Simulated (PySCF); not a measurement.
# CN (SMILES [C]#N) at UCCSD(T)/STO-3G

What is the vertical doublet–quartet gap of CN at UCCSD(T)/STO-3G? Input form: a Python script.

The calculation is run with PySCF 2.14.0.

**1. The molecule**

The species is CN (2 atoms), typed as a doublet with charge 0. As SMILES, `[C]#N`. The coordinates come from a PBE0-D4/def2-TZVP relaxation.

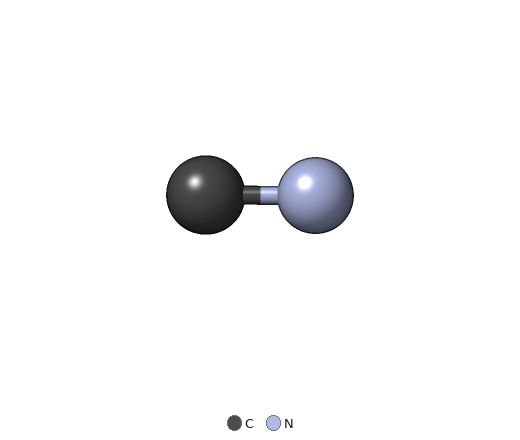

The structure, seen from a chosen angle (carbon dark grey, nitrogen light blue).

**2. The energy at UCCSD(T)/STO-3G**

Input file job.py:

```python
from pyscf import gto, cc

system = gto.M(
    atom=[
    ('C', (0.495600, -0.160400, 0.255200)),
    ('N', (-0.495600, 0.160400, -0.255200)),
],
    spin=1,
    max_memory=1860,
    basis='sto-3g',
    charge=0,
    verbose=3,
)

hf = system.UHF()
hf.conv_tol = 1e-10
hf.kernel()
if not hf.converged:
    hf = hf.newton().run(hf.mo_coeff, hf.mo_occ)

mycc = cc.CCSD(hf, frozen=2)
mycc.kernel()
e_t = mycc.ccsd_t()
e_tot = mycc.e_tot + e_t
print('E(%s) = %.9f' % ('CCSD(T)', e_tot))
```

Run with:

```
$ OMP_NUM_THREADS=1 python job.py
```

Output:

```text
SCF not converged.
SCF energy = -90.9812052547381 after 50 cycles  <S^2> = 0.83844575  2S+1 = 2.0865721
converged SCF energy = -91.0190396036826  <S^2> = 1.2198708  2S+1 = 2.4247645
E(UCCSD) = -91.16594617301855  E_corr = -0.1469065693359784
UCCSD(T) correction = -0.000763811164476544
E(CCSD(T)) = -91.166709984
```

It took 1 s on 1 thread of Arm Neoverse V1, shared host; peak memory 0.12 GiB.

**3. The quartet at the same level**

Input file calc.py:

```python
from pyscf import gto, cc

mol = gto.Mole()
mol.atom = '''
C      0.936548    -0.303112     0.482258
N     -0.936548     0.303112    -0.482258
'''
mol.unit = 'bohr'
mol.verbose = 3
mol.max_memory = 1860
mol.basis = 'sto-3g'
mol.spin = 3
mol.build()

mf = mol.UHF()
mf.conv_tol = 1e-10
mf.kernel()
if not mf.converged:
    mf = mf.newton().run(mf.mo_coeff, mf.mo_occ)

mycc = cc.CCSD(mf, frozen=2)
mycc.kernel()
e_t = mycc.ccsd_t()
etot = mycc.e_tot + e_t
print('E = %.10f Eh' % etot)
```

Run with:

```
$ OMP_NUM_THREADS=1 python calc.py
```

Output:

```text
WARN: HOMO 0.242557191557992 >= LUMO -0.323540842573467

converged SCF energy = -90.8075432442396  <S^2> = 3.8746743  2S+1 = 4.0618588
E(UCCSD) = -90.90862828103685  E_corr = -0.1010850367972099
UCCSD(T) correction = -0.00738137032092112
E = -90.9160096514 Eh
```

It took 0.99 s on 1 thread of Arm Neoverse V1, shared host; peak memory 0.12 GiB.

**4. What came out**

At UCCSD(T)/STO-3G, 2 core orbitals frozen:

```
                                                           quantity         value
                                              doublet: total energy  -91.16671 Eh
                      doublet: dipole moment (Hartree–Fock density)        1.91 D
doublet: HOMO energy (Hartree–Fock orbitals) (highest over α and β)     -12.63 eV
 doublet: LUMO energy (Hartree–Fock orbitals) (lowest over α and β)       3.63 eV
               doublet: correlation energy (2 core orbitals frozen)    -147.7 mEh
                                            doublet: (T) correction     -0.76 mEh
                                                      doublet: ⟨S²⟩         1.220
                                             doublet: T1 diagnostic         0.098
                                              quartet: total energy  -90.91601 Eh
                      quartet: dipole moment (Hartree–Fock density)        1.77 D
quartet: HOMO energy (Hartree–Fock orbitals) (highest over α and β)      -6.33 eV
 quartet: LUMO energy (Hartree–Fock orbitals) (lowest over α and β)       3.46 eV
               quartet: correlation energy (2 core orbitals frozen)    -108.5 mEh
                                            quartet: (T) correction     -7.38 mEh
                                                      quartet: ⟨S²⟩         3.875
                                             quartet: T1 diagnostic         0.048
                   vertical energy of the quartet above the doublet      6.822 eV
```

**Reading.** At this shape the quartet lies 6.82 eV (658 kJ/mol) above the doublet. ⟨S²⟩ (doublet) is 1.22 where a pure doublet has 0.75: the reference is spin-contaminated. The T1 diagnostic (doublet) of 0.098 is above the customary mark of 0.045, so a single reference may not serve. The triples (doublet) make up 0.5 % of the correlation energy. ⟨S²⟩ (quartet) is 3.87 where a pure quartet has 3.75: the reference is spin-contaminated. The T1 diagnostic (quartet) of 0.048 is above the customary mark of 0.045, so a single reference may not serve.
